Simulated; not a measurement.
System: Li4SiGe2, space group R3m, 7 atoms in the cell, a structure borrowed from another compound.

```cif
data_structure
_symmetry_space_group_name_H-M 'R3m:H'
_symmetry_Int_Tables_number 160
_cell_length_a 4.6336
_cell_length_b 4.6336
_cell_length_c 19.0315
_cell_angle_alpha 90.000
_cell_angle_beta 90.000
_cell_angle_gamma 120.000
_cell_volume 353.87
loop_
_atom_site_label
_atom_site_type_symbol
_atom_site_symmetry_multiplicity
_atom_site_Wyckoff_symbol
_atom_site_fract_x
_atom_site_fract_y
_atom_site_fract_z
_atom_site_occupancy
Ge1 Ge 3 a 0.33333 0.66667 0.25972 1
Ge2 Ge 3 a 0.66667 0.33333 0.06688 1
Si1 Si 3 a 0.66667 0.33333 0.20893 1
Li1 Li 3 a 0.00000 0.00000 0.16400 1
Li2 Li 3 a 0.00000 0.00000 0.29940 1
Li3 Li 3 a 0.00000 0.00000 0.00330 1
Li4 Li 3 a 0.33333 0.66667 0.12567 1
```

Computed with an electronic-structure code: DFT with PBE, PAW plane waves, no spin polarisation, 9×9×6 k mesh, 420 eV cutoff.

What does the calculation give for the electronic structure? The path is H0–L–Γ–S0.

A metal: 2 bands cross the Fermi level along this path. The last band that the electron count would fill rises to 0.45 eV above the Fermi level between Γ and S0, leaving holes there, and the next band dips to 0.42 eV below it at L, holding electrons: an overlap of 0.87 eV. Bands cross the Fermi level on every line of the path. At H0 the nearest levels lie 0.83 eV below and 1.52 eV above the Fermi level.

The structure was built from a prototype or by substitution, so it need not be a known phase. The atoms aren't at rest in this cell (largest force 0.9 eV/Å), so the relaxed material can differ.

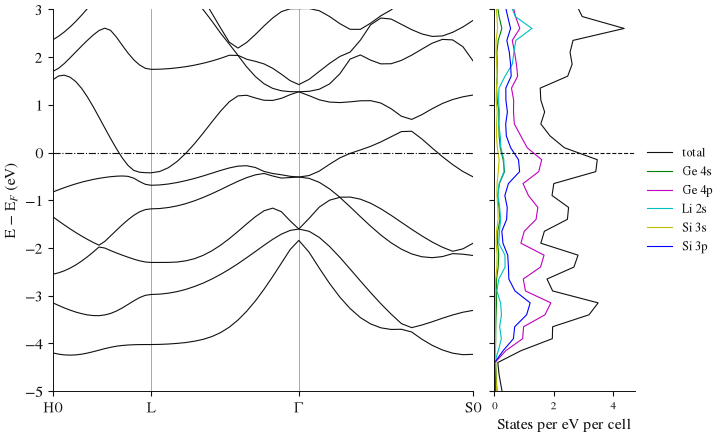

Band structure and density of states. Energies are counted from the Fermi level. The partial curves are projected on Löwdin-orthogonalised atomic shells.

The run behind this (7 atoms in its input) took 73 s on one thread (processor not recorded). The program was a development build.
